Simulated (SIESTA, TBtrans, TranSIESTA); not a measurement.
# carbon nanotube (6, 0); one C replaced by N as built, then relaxed: current against bias, fitted and tested on a withheld row

System: carbon nanotube (6, 0); one C replaced by N as built, then relaxed, 191 C and 1 N in the cell. Cell as run: a = 12.697, b = 12.697, c = 34.080 Å, angles 90.0, 90.0, 90.0°, 192 atoms.

Method: PBEsol, numerical atomic orbitals (SZP), PseudoDojo norm-conserving files converted to PSML; open system by non-equilibrium Green functions (SIESTA 5.4.2, TranSIESTA 5.4.2 and TBtrans 5.4.2).

Current through one cell, both spins, from the zero-bias transmission.

Results; the value marked ? is withheld:

| bias (V) | current (μA) |
| --- | --- |
| 0 | 0.0 |
| 0.25 | 29.3 |
| 0.5 | 57.9 |
| 0.75 | ? |
| 1 | 111.2 |
| 1.25 | 154.2 |
| 1.5 | 206.4 |

Fit the rows given and predict the current at bias = 0.75 V.

**Law.** With a transmission fixed at zero bias and a window split evenly, the current is odd in the bias: the first term is the conductance and the next ones follow the change of the transmission across the window. In symbols, I = c1 V + c3 V³ + c5 V⁵, with current in μA.

**Fit.** Least squares on 5 rows gives c1 = 115.432, c3 = -10.374 and c5 = 9.071.

| bias (V) | computed | fit | computed − fit |
| --- | --- | --- | --- |
| 0.25 | 29.3 | 28.70 | 0.60 |
| 0.5 | 57.9 | 56.70 | 1.20 |
| 1 | 111.2 | 114.13 | -2.93 |
| 1.25 | 154.2 | 151.71 | 2.49 |
| 1.5 | 206.4 | 207.02 | -0.62 |

In this fit the linear term is a conductance of 1.49 G₀ (G₀ = 77.48 μS).

**Prediction.** At bias = 0.75 V the law predicts 84.35 μA. The computed value is 85.3 μA, 0.95 above the prediction (1.1 % of it). The row lies between fitted rows, so this is an interpolation. The miss is smaller than the rms residual of the fit, 1.84.

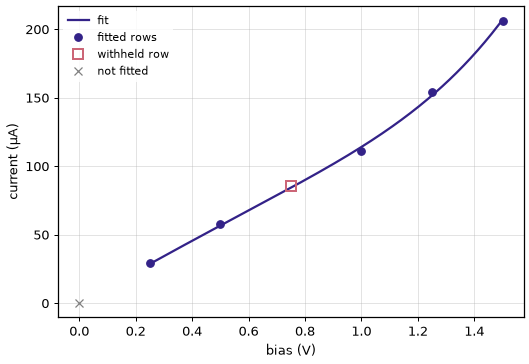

The rows, the fitted law and the withheld row.

Measured cost of this study's runs, whether or not they are used above (TBtrans, transmission, PBEsol, C191N, 192 atoms, k-mesh 1×1×2, basis SZP, transverse mesh 1×1): 6 runs, 5.2 to 5.3 min each, on 4 MPI ranks of Arm Neoverse V2, shared host.

Each time is that of one step. Some steps read the files of earlier runs, which need not all be listed here.

[Hosts, paths, dates, database ids (printed as entryN), source tags and the programs' standing remarks are cut or masked in the printed files.]
